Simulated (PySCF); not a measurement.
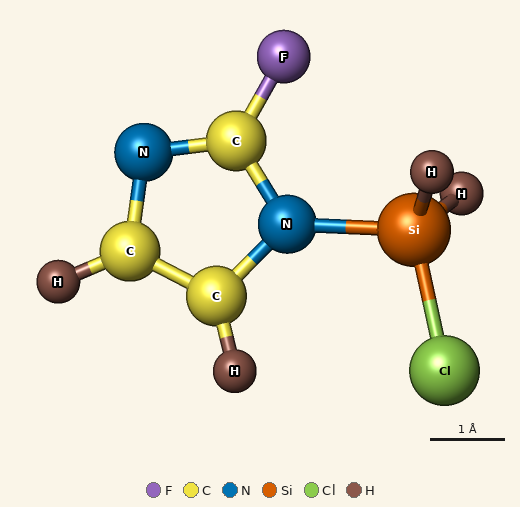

*The input geometry (ball-and-stick view, seen at a tilt).*

Bond lengths as drawn: Cl–Si 2.00 Å, C–C 1.36 Å, C–F 1.32 Å, C–H 1.07 Å, C–N 1.29 to 1.38 Å, H–Si 1.46 Å and N–Si 1.76 Å.

**Run report: C3H4ClFN2Si, NMR shielding calculation**

C3H4ClFN2Si, computed with GIAO PBE/6-31++G** NMR shielding, non-relativistic, gas phase (PySCF 2.14.0).

The geometry comes from this level: GFN2-xTB. Figures and captions count atoms from 1; the log counts them from 0 in places.

### Input file
```
{"job": {"kind": "nmr", "xc": "PBE", "basis": "6-31++G**", "pop": false}, "charge": 0, "multiplicity": 1}
F     -0.180360     1.937416    -1.350682
C     -0.712083     0.958670    -0.633859
N     -1.967707     0.778283    -0.420756
C     -2.014282    -0.345556     0.364258
C     -0.759667    -0.805526     0.595450
N      0.112917     0.045764    -0.056511
Si     1.868645     0.065389    -0.158261
Cl     2.499077    -1.497048     0.912178
H     -2.956151    -0.728901     0.698276
H     -0.399035    -1.644015     1.152523
H      2.206673    -0.086513    -1.566416
H      2.303171     1.321352     0.437774
```

The first line tells a small driver script what to run in PySCF; the rest is the geometry in Å.

Launch command:
```bash
OMP_NUM_THREADS=1 python <driver script> task.json out
```

### What the program printed
```
coarse grid: 12200 points
cycle   1  E = -1075.0752448405  dE =  1.398e+00  |g| = 6.306e-01  |ddm| = 4.892e+00
cycle   2  E = -1074.7268834485  dE =  3.484e-01  |g| = 1.361e+00  |ddm| = 3.996e+00
cycle   3  E = -1075.1533376290  dE = -4.265e-01  |g| = 2.800e-01  |ddm| = 2.953e+00
cycle   4  E = -1075.1691136189  dE = -1.578e-02  |g| = 8.940e-02  |ddm| = 4.111e-01
cycle   5  E = -1075.1703748652  dE = -1.261e-03  |g| = 4.405e-02  |ddm| = 2.073e-01
cycle   6  E = -1075.1708640414  dE = -4.892e-04  |g| = 1.255e-02  |ddm| = 7.913e-02
cycle   7  E = -1075.1708976360  dE = -3.359e-05  |g| = 4.011e-03  |ddm| = 2.280e-02
cycle   8  E = -1075.1709012907  dE = -3.655e-06  |g| = 6.508e-04  |ddm| = 7.318e-03
final grid: 112376 points
cycle   9  E = -1075.0875879058  dE = -2.079e-05  |g| = 1.385e-02  |ddm| = 1.198e-01
cycle  10  E = -1075.0874668088  dE =  1.211e-04  |g| = 2.817e-02  |ddm| = 5.890e-02
cycle  11  E = -1075.0876276277  dE = -1.608e-04  |g| = 3.160e-03  |ddm| = 4.003e-02
cycle  12  E = -1075.0876298138  dE = -2.186e-06  |g| = 7.226e-04  |ddm| = 4.911e-03
cycle  13  E = -1075.0876298935  dE = -7.969e-08  |g| = 3.824e-04  |ddm| = 1.609e-03
cycle  14  E = -1075.0876299270  dE = -3.356e-08  |g| = 7.815e-05  |ddm| = 6.027e-04
cycle  15  E = -1075.0876299284  dE = -1.387e-09  |g| = 3.314e-05  |ddm| = 1.369e-04
cycle  16  E = -1075.0876299287  dE = -2.724e-10  |g| = 6.006e-06  |ddm| = 6.963e-05
```

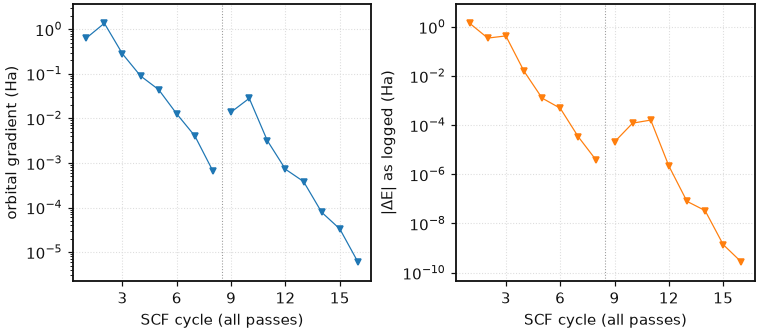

*Convergence of the self-consistent field: orbital gradient and size of the energy change against the SCF cycle. The dotted line marks the change from a coarse to the final integration grid.*

The first 8 cycles use a coarse grid, the final grid takes over at cycle 9, and the field converges after 16 cycles in all.

```
converged SCF energy = -1075.0876299287

GIAO shielding tensors (ppm)
atom      isotropic    diamagn.    paramagn.     s11        s22        s33       span
  0 F      293.583     475.443    -181.860    191.559    342.246    346.945    155.386
  1 C       48.416     249.008    -200.592     -8.226     61.017     92.458    100.684
  2 N       34.752     317.255    -282.503   -138.268     20.802    221.722    359.989
  3 C       73.514     262.456    -188.942      4.979     73.531    142.033    137.055
  4 C       87.301     251.461    -164.160     16.782    102.028    143.093    126.311
  5 N      123.110     330.333    -207.223     67.418    124.018    177.893    110.475
  6 Si     403.715     876.651    -472.936    381.611    392.027    437.507     55.896
  7 Cl     991.816    1145.233    -153.417    905.482   1002.036   1067.930    162.448
  8 H       24.794      30.653      -5.859     22.279     24.794     27.310      5.030
  9 H       25.059      32.027      -6.968     20.785     25.280     29.112      8.327
 10 H       25.761      28.360      -2.599     21.222     24.953     31.110      9.888
 11 H       25.773      28.433      -2.660     21.209     24.993     31.117      9.908
```

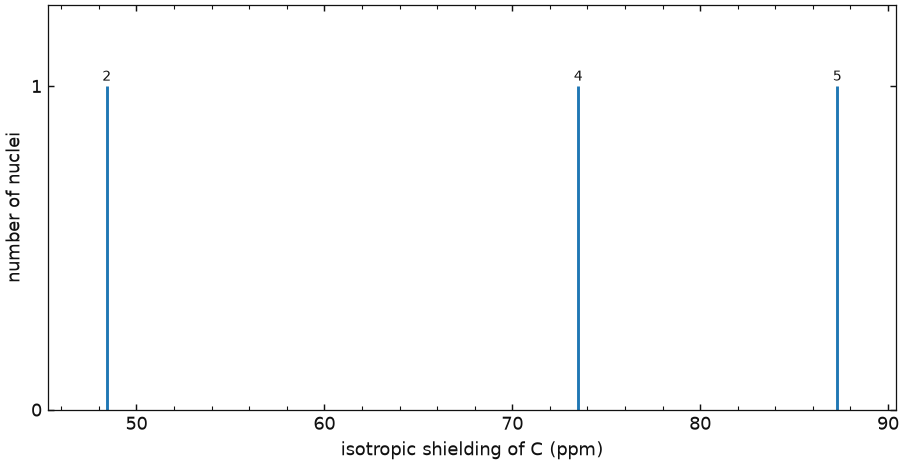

*Isotropic shieldings of the carbon nuclei in this fixed geometry, labelled by atom number; shielding grows to the right, so chemical shift grows to the left.*

The least shielded is C2 (48.4 ppm), the most shielded C5 (87.3 ppm).

### Summary

| quantity | value |
| --- | --- |
| outcome | converged |
| total energy | −1075.087630 hartree |
| HOMO | −5.77 eV |
| LUMO | −1.38 eV |
| dipole moment | 3.08 D |
| isotropic shielding, F | 293.6 ppm |
| isotropic shielding, C | 48.4 to 87.3 ppm |
| isotropic shielding, N | 34.8 to 123.1 ppm |
| isotropic shielding, Si | 403.7 ppm |
| isotropic shielding, Cl | 991.8 ppm |
| hardware | 1 CPU thread, shared host |
| wall time | 36 s |
| peak memory | 0.65 GiB |

### Notes

Settings chosen away from the usual ones: PBE/6-31++G**.

Hardware: one thread of Arm Neoverse V1. The machine was shared with other jobs.
